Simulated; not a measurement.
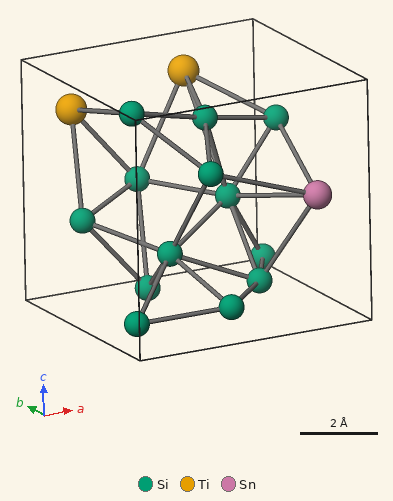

Starting frame of a dynamics run of an amorphous cell of composition Ti2Si13Sn (16 atoms in the cell). It starts from the last geometry of an earlier run, with fresh velocities. Style: ball-and-stick. Shown: the simulation cell, slightly off an axis. Bonds to atoms that aren't drawn are left out.

These are results of DFT PBE, scalar-relativistic, plane waves, PAW, not measurements.

The input:
```yaml
crystal:
  lattice:
    - [6.78167, -0.034943, 0.112108]
    - [-0.034943, 6.465895, 0.131942]
    - [0.112108, 0.131942, 6.460074]
  atoms:
    - { symbol: Si, position: [0.8618874473, 0.6691697461, 0.1193674492] }
    - { symbol: Si, position: [0.0524488185, 0.1294583647, 0.1115167537] }
    - { symbol: Si, position: [0.1802375825, 0.4017590528, 0.8960200947] }
    - { symbol: Si, position: [0.6738248628, 0.3159428817, 0.1399605935] }
    - { symbol: Si, position: [0.4098798048, 0.8361645675, 0.4751786556] }
    - { symbol: Si, position: [0.363283474, 0.667239206, 0.0727786387] }
    - { symbol: Si, position: [0.3264949641, 0.3894966478, 0.2912623088] }
    - { symbol: Si, position: [0.871197954, 0.5485222228, 0.7257418089] }
    - { symbol: Si, position: [0.659602237, 0.5521833878, 0.4354598577] }
    - { symbol: Si, position: [0.0951887157, 0.680608026, 0.395036178] }
    - { symbol: Si, position: [0.3928267614, 0.1510530866, 0.6718787179] }
    - { symbol: Si, position: [0.4082585293, 0.0213241107, 0.148514785] }
    - { symbol: Si, position: [0.5335772952, 0.4820337843, 0.7992906338] }
    - { symbol: Ti, position: [0.1567162357, 0.8865050396, 0.7952820518] }
    - { symbol: Ti, position: [0.6401589999, 0.8824990579, 0.8761781935] }
    - { symbol: Sn, position: [0.8358394887, 0.1217821909, 0.5176375188] }
  symmetry: { detect: false }
basis:
  ecutwfc: 420
  xc_grid: 1
kpoints:
  mp_grid: { grid: [1, 1, 1], shift: [0.25, 0.25, 0.25] }
hamiltonian:
  xc: pbe
scf:
  occupations: { method: fermi_dirac, width: 0.05 }
  lower_state_search: "off"
  convergence: { dr2_threshold: 1.0e-05 }
output:
  forces: true
  stress: true
md:
  timestep: 3.0
  n_steps: 250
  ensemble: nvt_langevin
  friction: 0.03
  temperature: 300.0
  initial_velocities: maxwell_boltzmann
  seed: 27488
```

Command:
```bash
dft run input.yaml --threads 2 --pin off --max-ram 5120MiB --backend cpu --events-out ev --progress --plain --runs-dir out
```

Q: Predict how the run goes.

A: The mean temperature in the second half is 309 K (standard deviation 57 K). The potential energy still changes at the end, so equilibrium isn't shown. The potential energy in the second half lies on average 76.1 meV per atom below the first frame. The first frame is far from relaxed (forces up to 2.1 eV/Å), so much of the motion is the structure settling. The mean pressure there is −0.8 GPa. In the second half of the run the atoms are, in the root-mean-square, this far from where they began (common drift taken out): Sn 0.64 Å, Si 0.59 Å, Ti 0.27 Å. Against the typical shortest distance between atoms in the first frame, about 2.4 Å these are large excursions, but over 750 fs one can't yet tell strong vibration from the start of diffusion. Bond changes: 3 Si–Si bonds break between 294 fs and 525 fs; 3 Si–Si bonds form between 618 fs and 699 fs.

Along the run (each row but the first and the last is the mean over the interval that it begins):

```csv
time (fs),potential energy (meV/atom),T (K),p (GPa)
0.0,0.0,281,-1.7
75.0,-49.4,281,-1.8
150.0,-60.6,290,-1.5
225.0,-57.8,242,-1.2
300.0,-56.4,262,0.0
375.0,-63.3,283,-0.6
450.0,-64.3,289,-0.6
525.0,-78.5,332,-1.2
600.0,-85.1,302,-1.5
675.0,-88.5,338,-0.4
750.0,-99.1,300,-0.4
```

The paths of the atoms:

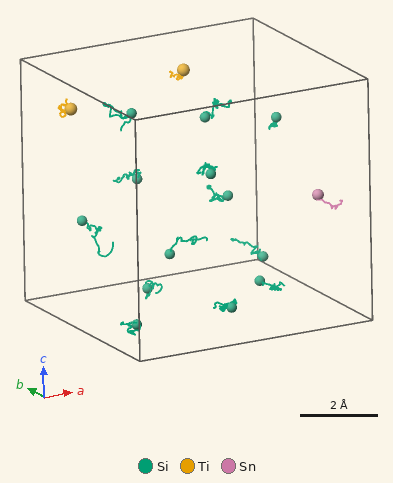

Limits of the set-up: the periodic images lie only 6.5 Å apart, so the values are limited by the cell's size.

Timing: the PBE dynamics run behind this (16 atoms in its input) took 3.3 min (wall time) on 2 threads of Arm Neoverse V2, with a peak memory of 0.44 GiB. The host was shared with other jobs. The program was a development build.
